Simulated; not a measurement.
**WH$_{5}$Cl$_{2}$F: frequency calculation**

WH$_{5}$Cl$_{2}$F, computed with RKS PBE/def2-SVP.

It belongs to a series of runs on one base structure; here: vibrations at the highest image of the band. Figures and captions count atoms from 1; the log counts them from 0 in places.

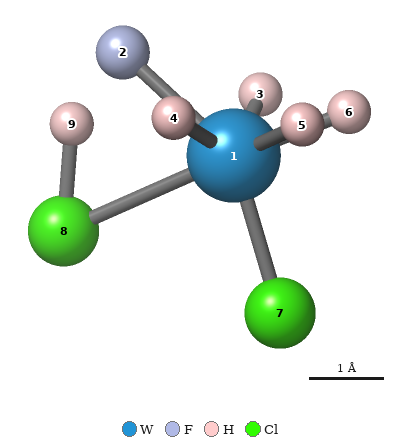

*The input geometry (ball-and-stick view, seen at a tilt; atoms are numbered from 1 in the order of the input). Sticks mark near contacts.*

### Key numbers

| quantity | value |
| --- | --- |
| outcome | converged |
| total energy | −29647.9074 eV |
| mean-field energy | −29647.9074 eV |
| largest force (length of the vector) | 0.016 eV/Å |
| hardware | 2 threads of Arm Neoverse N1, 24 GiB of memory available, shared host |
| wall time | 2.5 min (CPU time 4.8 min) |
| peak memory | 0.16 GiB |

### Input
```yaml
crystal:
  periodic: [false, false, false]
  atoms:
    - { symbol: W, position_ang: [0.108509, 0.115465, -0.019702] }
    - { symbol: F, position_ang: [0.46469, 0.481462, 2.035956] }
    - { symbol: H, position_ang: [1.062587, -1.09773, 0.662636] }
    - { symbol: H, position_ang: [-1.127963, 1.0401, 0.661325] }
    - { symbol: H, position_ang: [-1.478177, -0.334324, -0.374923] }
    - { symbol: H, position_ang: [-0.301675, -1.482068, -0.37458] }
    - { symbol: Cl, position_ang: [0.616117, 0.634118, -2.135959] }
    - { symbol: Cl, position_ang: [1.989851, 2.047411, 0.568519] }
    - { symbol: H, position_ang: [1.308061, 1.347866, 1.674529] }
basis:
  gaussian: { orbitals: def2-SVP }
hamiltonian:
  xc: pbe
phonons: {}
```

Launched with:
```bash
dft run input.yaml --threads 2 --pin off --max-ram 3072MiB --backend cpu --events-out ev --progress --plain --runs-dir out
```

### The program's output
```
Engine: dft, aarch64-unknown-linux-gnu
Functional definition: PBE
  parameter kappa = 0.804
  parameter beta = 0.06672455060314922
  exchange = pbe_x(kappa = kappa, mu = beta*pi^2/3)
  correlation = pbe_c(beta = beta)
1135 factors; their error is unknown
mean field evaluation 1: about -29645.1765 eV, gradient 3.5e1 eV
mean field evaluation 2: about -29592.8178 eV, gradient 1.6e2 eV
mean field evaluation 4: about -29646.7755 eV, gradient 2.2e1 eV
mean field evaluation 8: about -29647.9697 eV, gradient 2.4e-1 eV
mean field evaluation 16: about -29647.9073 eV, gradient 1.4e-3 eV
mean field -29647.90734649 eV, -1089.5404989102 hartree, gradient 5.5e-5 eV, S^2 0.000000; 0 other end points of the search recorded, 0 dependent functions left out
the calculation of the forces begins
reference -29647.90740920 eV, -1089.5405012148 hartree; 31, 31 occupied and 76, 76 virtual orbitals, 1135 factors
these checks for a lower state are left out or cut short: stability, starts, cluster_reference, orbital_swaps, neighbouring_geometries, increment
1135 factors; their error is unknown
mean field -29647.90720699 eV, -1089.5404937837 hartree, gradient 2.6e-6 eV, S^2 0.000000; 0 other end points of the search recorded, 0 dependent functions left out
[... from here on the field's lines of each further geometry are left out, up to the last ...]
the calculation of the forces begins
reference -29647.90741088 eV, -1089.5405012763 hartree; 31, 31 occupied and 76, 76 virtual orbitals, 1135 factors
these checks for a lower state are left out or cut short: stability, starts, cluster_reference, orbital_swaps, neighbouring_geometries, increment
1135 factors; their error is unknown
mean field evaluation 384: about -29647.9073 eV, gradient 2.6e-6 eV
mean field -29647.90730210 eV, -1089.5404972788 hartree, gradient 2.6e-6 eV, S^2 0.000000; 0 other end points of the search recorded, 0 dependent functions left out
the calculation of the forces begins
reference -29647.90736481 eV, -1089.5404995835 hartree; 31, 31 occupied and 76, 76 virtual orbitals, 1135 factors
WARN: phonons: modes at or below zero, which the zero-point energy, F, S and C_V leave out: 2, the lowest at -146.45 cm⁻¹. A minimum has none, and a first-order saddle one
Total energy: -29647.90740920 eV, -1089.5405012148 hartree
Atom 0 at     0.108509     0.115465    -0.019702 Å, force    -0.006519    -0.007184     0.012700 eV/Å
Atom 1 at     0.464690     0.481462     2.035956 Å, force     0.007442     0.007627     0.005166 eV/Å
Atom 2 at     1.062587    -1.097730     0.662636 Å, force    -0.002680    -0.001142    -0.001325 eV/Å
Atom 3 at    -1.127963     1.040100     0.661325 Å, force    -0.001204    -0.002616    -0.001142 eV/Å
Atom 4 at    -1.478177    -0.334324    -0.374923 Å, force     0.002542     0.000587    -0.004666 eV/Å
Atom 5 at    -0.301675    -1.482068    -0.374580 Å, force     0.000724     0.003149    -0.004618 eV/Å
Atom 6 at     0.616117     0.634118    -2.135959 Å, force     0.002531     0.002473    -0.008325 eV/Å
Atom 7 at     1.989851     2.047411     0.568519 Å, force    -0.003277    -0.003424    -0.006986 eV/Å
Atom 8 at     1.308061     1.347866     1.674529 Å, force     0.000440     0.000529     0.009198 eV/Å
Dipole moment:    -0.072966    -0.075044    -0.178938 e Å
Vibrations: -146.45 -14.41 112.79 230.79 264.32 287.31 407.16 438.98 460.25 697.50 738.87 845.48 930.84 956.45 996.18 1079.40 1388.20 1995.99 2009.96 2048.55 2051.07 cm⁻¹, zero-point energy 1.112145 eV
```

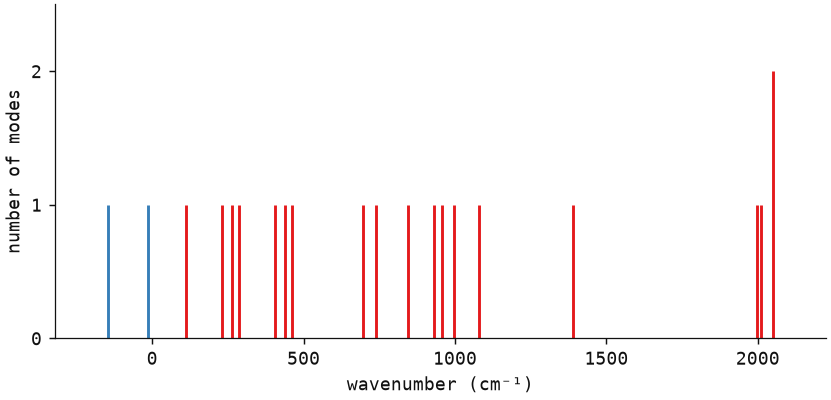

*Harmonic vibrational wavenumbers from the force constants; neighbouring modes closer than 10 cm⁻¹ are counted in one stick, and imaginary ones are drawn at negative wavenumbers.*

21 modes from 146i to 2051 cm⁻¹, 2 imaginary beyond 8i (146i, 14i cm⁻¹): not a minimum.
